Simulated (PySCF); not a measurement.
## Single-point calculation of PO

PO (Phosphorus monoxide), multiplicity 4, SMILES O=[P], computed with RPA (PBE)/cc-pVTZ, UKS (PySCF 2.14.0).

The geometry is that of the parent species in another charge or spin state. The geometry comes from this level: PBE0-D4/def2-TZVP.

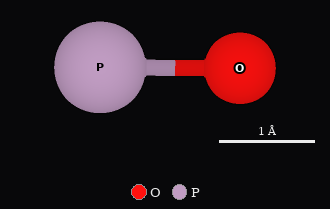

The structure as given in the input (ball-and-stick view, seen at a tilt). Bond lengths as drawn: O–P 1.47 Å.

## Input (input.py)
```python
from pyscf import gto, dft
from pyscf.gw.urpa import URPA

mol = gto.M(
    atom='''
O      0.000000     0.000000    -0.017858
P      0.000000     0.000000     2.767579
''',
    max_memory=1860,
    basis='cc-pvtz',
    unit='bohr',
    verbose=3,
    spin=3,
    charge=0,
)

ks = dft.UKS(mol)
ks.xc = 'pbe'
ks.grids.level = 5
ks.conv_tol = 1e-10
ks.kernel()
if not ks.converged:
    ks = ks.newton().run(ks.mo_coeff, ks.mo_occ)

rpa = URPA(ks, frozen=6)
rpa.kernel()
e_exx = ks.to_hf().energy_tot(ks.make_rdm1())
etot = e_exx + rpa.e_corr
print('E(%s) = %.9f' % ('PBE', etot))
```

Run as:
```bash
OMP_NUM_THREADS=1 python input.py
```

## What the program printed
```
WARN: HOMO -0.158026484899225 >= LUMO -0.387019633085735

WARN: HOMO -0.0484782253173743 >= LUMO -0.152089660343226

WARN: HOMO -0.177436855962189 >= LUMO -0.306136958344732

WARN: HOMO -0.188268683725014 >= LUMO -0.314236775838815

WARN: HOMO -0.182914232934102 >= LUMO -0.310094979928563

WARN: HOMO -0.183791509438202 >= LUMO -0.310519073939821

WARN: HOMO -0.183358363477939 >= LUMO -0.309764923359218

WARN: HOMO -0.183491798397705 >= LUMO -0.309770859746042

WARN: HOMO -0.183497087855187 >= LUMO -0.309744610292636

WARN: HOMO -0.183502726067658 >= LUMO -0.309747612404315

WARN: HOMO -0.183502998068489 >= LUMO -0.309748043829867

WARN: HOMO -0.183502708415249 >= LUMO -0.309747632949401

converged SCF energy = -416.198385288176  <S^2> = 3.7549829  2S+1 = 4.0024907
E(URPA) = -416.000170476501  E_corr = -0.538634572973695  E_hf = -415.461535903527
E(PBE) = -416.002271758
```

## Results in brief

```tsv
quantity	value
outcome	converged
total energy	−416.002272 hartree
SCF energy	−416.198385 hartree
correlation energy	−0.538635 hartree
basis functions	64
⟨S²⟩	3.755
hardware	1 thread of Intel Xeon (Granite Rapids), 32 GiB of memory available, shared host
wall time	4.8 s
peak memory	0.31 GiB
```
